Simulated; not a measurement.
**Run report: KH₃, single-point calculation**

KH₃ (8 atoms in the cell), computed with DFT PBE, scalar-relativistic, plane waves, PAW, no spin polarisation.

The structure was made by swapping elements on the sites of another compound; it need not be a known phase. It belongs to a series of runs on one base structure; here: A15 type (Pm-3n, No. 223). Figures and captions count atoms from 1; the log counts them from 0 in places.

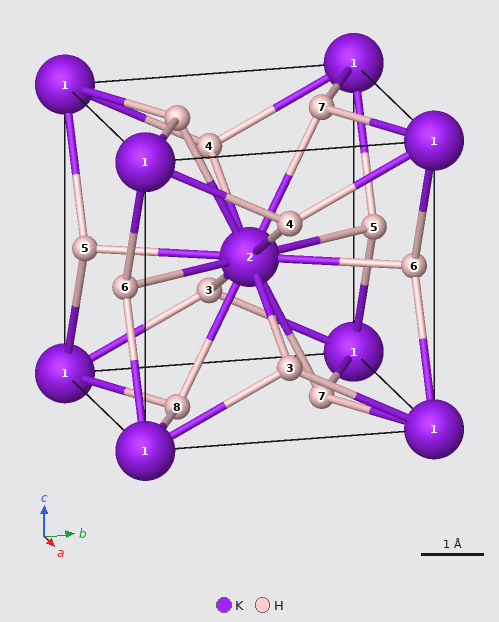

Figure 1. The structure (ball-and-stick view of the cell of the calculation, seen slightly off an axis; atoms are numbered from 1 in the order of the input). An atom can appear more than once, as a periodic image.

Input file
```yaml
crystal:
  lattice:
    - [4.8444968704, 0.0, 0.0]
    - [0.0, 4.8444968704, 0.0]
    - [0.0, 0.0, 4.8444968704]
  atoms:
    - { symbol: K, position: [0.0, 0.0, 0.0] }
    - { symbol: K, position: [0.5, 0.5, 0.5] }
    - { symbol: H, position: [0.0, 0.5, 0.25] }
    - { symbol: H, position: [0.0, 0.5, 0.75] }
    - { symbol: H, position: [0.25, 0.0, 0.5] }
    - { symbol: H, position: [0.75, 0.0, 0.5] }
    - { symbol: H, position: [0.5, 0.75, 0.0] }
    - { symbol: H, position: [0.5, 0.25, 0.0] }
basis:
  ecutwfc: 420
kpoints:
  mp_grid: { grid: [4, 4, 4] }
hamiltonian:
  xc: pbe
scf:
  occupations: { method: gaussian, width: 0.1 }
  lower_state_search: "off"
output:
  forces: true
  stress: true
  eigenvalues: true
```

Machine: 1 thread of Arm Neoverse V1, 24 GiB of memory available, shared host.

Command:
```bash
dft run input.yaml --threads 1 --pin off --max-ram 2560MiB --backend cpu --events-out ev --progress --plain --runs-dir out
```

Log
```
Engine: dft, aarch64-unknown-linux-gnu
Pseudopotentials: kind: paw
Pseudopotential: K, paw, valence charge 9, recommended cutoff 420 eV (normal), K.paw
Pseudopotential: H, paw, valence charge 1, recommended cutoff 420 eV (normal), H.paw
Functional definition: PBE
  parameter kappa = 0.804
  parameter beta = 0.06672455060314922
  exchange = pbe_x(kappa = kappa, mu = beta*pi^2/3)
  correlation = pbe_c(beta = beta)
Crystal: 8 atoms, lattice volume = 113.696 Å³
Basis set: ecut = 420 eV, 2205 PW (Γ), exchange–correlation on 72×72×72 points (8 copies of the dense FFT grid, shifted against one another)
Bands: 20, of which v1, the nominal top of the filled ones, is band 12 counted from 1 (11 counted from 0)
Symmetry: 48 space group operations
Space group: Pm-3n (ITA 223), of the structure as read, at distance tolerance 4.8e-5 Å
k-points: 10 of 64
Non-local potential: K, projectors of the file, l = 0: 3, l = 1: 2, l = 2: 2
Non-local potential: H, projectors of the file, l = 0: 2, l = 1: 1
PAW form: soft (Blöchl's): semilocal exchange-correlation on the pseudo side does not see the compensation charge
PAW one-centre angular grid: K, 110 points (default); XC on 64 Gauss nodes
PAW one-centre angular grid: H, 110 points (default); XC on 64 Gauss nodes
Initial density: superposition of atomic densities (neutral atoms: chi_scale 0, normalization atom), corrected by the library's trained network
Initial wavefunctions: pseudopotential atomic-orbital guess
Functional: x = pbe(κ = 0.804, μ = 0.2195149727645171), c = pbe(β = 0.06672455060314922)
SCF iter   1: F=—  HF=-3162.992663 eV  |F-HF|=—  |Δ(HF+E_count)|=         —  Δρ=2.09e-3  dr2=5.60e-3  ethr=1.77e-3  ⟨swp⟩=6.4  Hψ=1086  notcnv=0  defer=2
preconditioner: auto → Resta (q_TF=auto, 2.105 Å⁻¹)  ε∞=2.3  [insulator: Δε(μ)=0.155 eV  Ē_g=13.534 eV  σ=0.100 eV  W_gap=0.62  n_scr=18 (ndim 8)  ℏωp=15.6 eV  f_vac=0.000  D(μ)=7.70/eV (n_scr^D=80)  ε∞_Penn≈2.3]
SCF iter   2: F=—  HF=-3162.996603 eV  |F-HF|=—  |Δ(HF+E_count)|=   3.94e-3  Δρ=1.32e-3  dr2=2.31e-3  ethr=2.33e-5  ⟨swp⟩=2.1  Hψ=362  notcnv=0  defer=6
SCF iter   3: F=—  HF=-3162.999480 eV  |F-HF|=—  |Δ(HF+E_count)|=   2.88e-3  Δρ=4.00e-4  dr2=1.42e-4  ethr=9.63e-6  ⟨swp⟩=2.2  Hψ=247  notcnv=0  defer=2
automatic band count: iteration 3 solves 19 bands in place of 20: the levels show a gap, and the empty bands left out lie too high to hold charge; the band table lists the bands solved (type scf.n_extra_bands for more)
SCF iter   4: F=—  HF=-3162.999435 eV  |F-HF|=—  |Δ(HF+E_count)|=   4.49e-5  Δρ=1.47e-4  dr2=1.84e-5  ethr=5.93e-7  ⟨swp⟩=2.0  Hψ=242  notcnv=0  defer=2
SCF iter   5: F=—  HF=-3162.999458 eV  |F-HF|=—  |Δ(HF+E_count)|=   2.23e-5  Δρ=5.24e-5  dr2=2.30e-6  ethr=7.65e-8  ⟨swp⟩=2.0  Hψ=303  notcnv=0  defer=2
SCF iter   6: F=—  HF=-3162.999457 eV  |F-HF|=—  |Δ(HF+E_count)|=   9.38e-7  Δρ=1.27e-5  dr2=1.42e-7  ethr=9.58e-9  ⟨swp⟩=2.0  Hψ=247  notcnv=0  defer=2
SCF iter   7: F=-3162.999457 eV  HF=-3162.999457 eV  |F-HF|=1.50e-9  |Δ(HF+E_count)|=   6.09e-8  Δρ=1.44e-6  dr2=1.90e-9  ethr=4.17e-10  ⟨swp⟩=6.9  Hψ=814  notcnv=0
SCF 1 converged in 7 iterations: F = -3162.999457 eV  dr2 = 1.90e-9
  greatest PAW one-centre occupation: 0.988 electrons in one spin orbital (limit 2), on the K atom at site 1 (counted from 0), in its partial waves of l = 0
SCF converged after 7 iterations
Free energy (F): -3162.999457 eV
Harris-Foulkes:  -3162.999457 eV  (|F-HF|=1.50e-9)
Internal energy: -3162.960879 eV  (E = F + TS)
E sigma→0 (E₀):  -3162.980168 eV
Entropy (-TS):   -0.038577 eV (-4.822 meV/atom)
Fermi energy:    0.593794 eV
--- Per-component energies (eV) ---
  E_band       = -255.279311
  E_kinetic    = 578.021049
  E_local      = -1296.069045  (includes V_loc(G=0)·N_el)
  E_nonlocal   = 32.440524
  E_hartree    = 440.369883
  E_xc         = -316.876105
  E_vxc        = -389.842965  (∫ρ·V_xc dr)
  E_paw        = -1565.959939  (= ΣΔE_a)
  E_vpaw       = -60.561507  (= ΣTr[D̂ρ^β])
  E_aug_tail   = -0.005640  (compensation charges beyond the density's cutoff)
  E_ewald      = -1034.881607
  E_smearing   = -0.038577  (= −TS)
  E_closure    = -0.000000  (closes the sum)
  Σ components = -3162.999457   (vs F -3162.999457, Δ=0.00e0)
--- Forces (eV/Å), atoms counted from 1 ---
  atom   1  K      0.00000000    -0.00000000    -0.00000000
  atom   2  K      0.00000000    -0.00000000    -0.00000000
  atom   3  H      0.00000000     0.00000000    -0.00000000
  atom   4  H      0.00000000     0.00000000    -0.00000000
  atom   5  H      0.00000000    -0.00000000     0.00000000
  atom   6  H      0.00000000     0.00000000     0.00000000
  atom   7  H      0.00000000    -0.00000000     0.00000000
  atom   8  H     -0.00000000     0.00000000     0.00000000
  max |Σ_I F_I| component: 2.89e-19 eV/Å
--- Stress (GPa, compression-positive) ---
       -1.166619      -0.000000       0.000000
        0.000000      -1.166619       0.000000
       -0.000000       0.000000      -1.166619
  P = ⅓ Tr σ = -1.1666 GPa (-11.666 kbar)
--- Band table (eV; the first three rows and the last of 10) ---
  k-point 0: bands = ["-27.8036", "-27.7747", "-11.3974", "-11.3974", "-11.3974", "-11.2548", "-11.2548", "-11.2548", "-3.5858", "-0.8887", "-0.8887", "1.3844", "1.3844", "1.3844", "7.6750", "7.6750", "7.8878", "7.8878", "7.8878"]
  k-point 1: bands = ["-27.7987", "-27.7782", "-11.4096", "-11.3741", "-11.3741", "-11.3111", "-11.2731", "-11.2731", "-3.1813", "-1.2172", "-0.6070", "0.9373", "1.2829", "1.2829", "6.9594", "7.0912", "7.0912", "8.0794", "8.1849"]
  k-point 2: bands = ["-27.7878", "-27.7878", "-11.3940", "-11.3940", "-11.3236", "-11.3236", "-11.3187", "-11.3187", "-2.1902", "-2.1902", "0.1175", "0.1175", "1.1861", "1.1861", "6.7380", "6.7380", "7.6352", "7.6352", "9.0117"]
  k-point 9: bands = ["-27.7850", "-27.7850", "-11.3759", "-11.3759", "-11.3759", "-11.3759", "-11.3759", "-11.3759", "-0.4388", "-0.4388", "-0.4388", "-0.4388", "-0.4388", "-0.4388", "6.8314", "6.8314", "9.8377", "9.8377", "9.8377"]
```

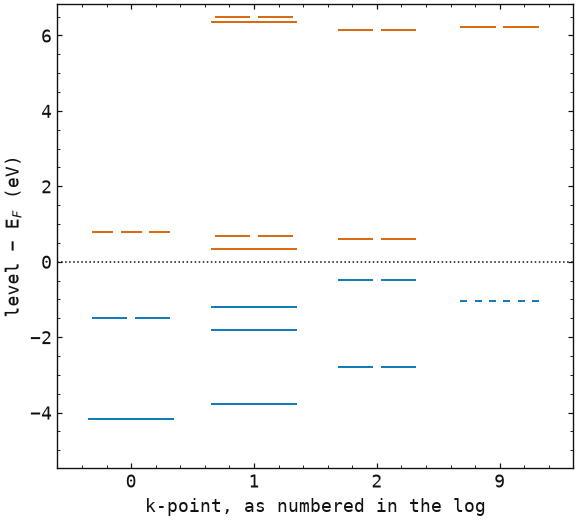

Figure 2. Kohn–Sham levels near the Fermi level (dotted) at the few k-points that the log prints; levels within 0.02 eV of each other stand side by side. The system is metallic on the full mesh.

Results in brief

| quantity | value |
| --- | --- |
| outcome | converged |
| space group (tolerance 0.01 Å) | Pm-3n (223) |
| electrons treated | 24 |
| free energy | −3162.9995 eV |
| Fermi energy | 0.594 eV |
| gap on the k-point mesh | none (metallic) |
| pressure | −1.17 GPa |
| largest force (length of the vector) | under 0.001 eV/Å |
| wall time | 1.6 s |
| peak memory | 0.3 GiB |
